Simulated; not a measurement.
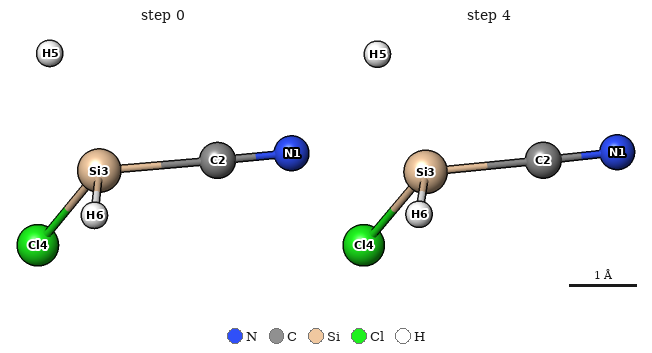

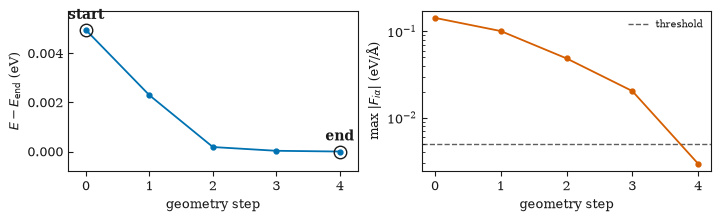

First and last geometry of a constrained relaxation of CH2ClNSi, with the history of the run. A ball-and-stick model, seen at a tilt.

All numbers below come from an electronic-structure code, RKS PBE0-D4/def2-TZVP. Set-up: held fixed: the distance between atoms 3 (Si) and 5 (H), counting from 1; force threshold 0.005 eV/Å; at most 200 steps.

### Did the run converge, and what did it change?

It converged. The largest move after the best rigid fit is that of H5, 0.029 Å. Largest moves by element: H 0.029 Å, Si 0.021 Å, N 0.017 Å, C 0.006 Å, Cl 0.004 Å. Some distances before and after: Si3–Cl4 2.034 → 2.026 Å, C2–Si3 1.845 → 1.838 Å. The energy falls by 0.005 eV in 4 geometry steps. The largest force component left free by the constraints goes from 0.14 to 0.0029 eV/Å.

Timing: the run behind this (6 atoms in its input) took 15 s of wall time on 2 threads of Arm Neoverse V2. Launch command: `dft run in.yaml --threads 2 --pin off --events-out ev --progress --plain --max-ram 4352MiB`. The host was shared with other jobs. The program was a development build.
